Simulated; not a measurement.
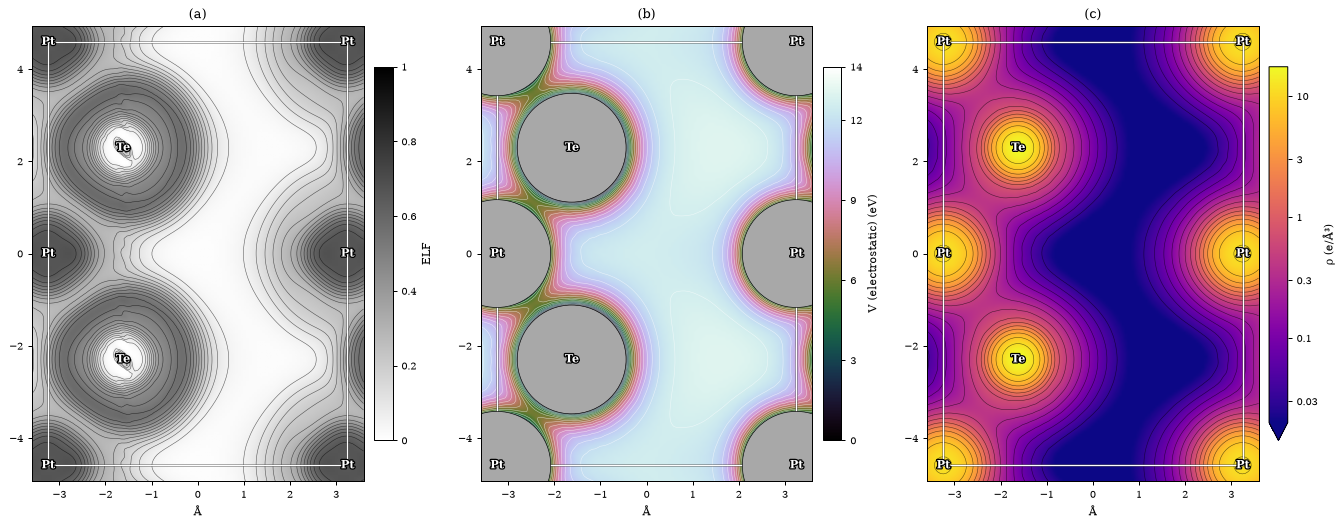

Figure 1: TePt. (a) electron localisation function; (b) electrostatic potential (local pseudopotential plus Hartree) felt by an electron; (c) valence pseudo-density on the (011) plane of the conventional cell. Grey discs cover the atomic cores in the potential map.

Space group F-43m; a generated structure, not necessarily the stable one; built by placing these elements on a known structure type; computed pressure about −14 GPa in this cell.

Method: Kohn-Sham DFT of a periodic cell, r2SCAN0, built-in PAW.

> What do the fields say about this system?

The section cuts through Pt and Te sites.
Te–Pt (2.81 Å): ρ at the midpoint is about 0.4 e/Å³; the ELF is about 0.45 at the midpoint and 0.30 at its lowest between the atoms; no shared electron pair shows on this line.
Between the atoms the lowest density in this plane is 0.009 e/Å³.
The features right at Pt lie inside the PAW spheres, where the map follows smoothed inner orbitals and isn't to be read closely.
Outside the cores the potential energy rises away from the atoms and is highest about 2.8 Å from the nearest atoms; its zero is arbitrary.

Run time: the r2SCAN0 single point behind this (2 atoms in its input) needed 14 s of wall time on one NVIDIA H100 GPU, with 2 threads of AMD EPYC 7R13 (Zen 3). The host was shared, and the program was a development build.
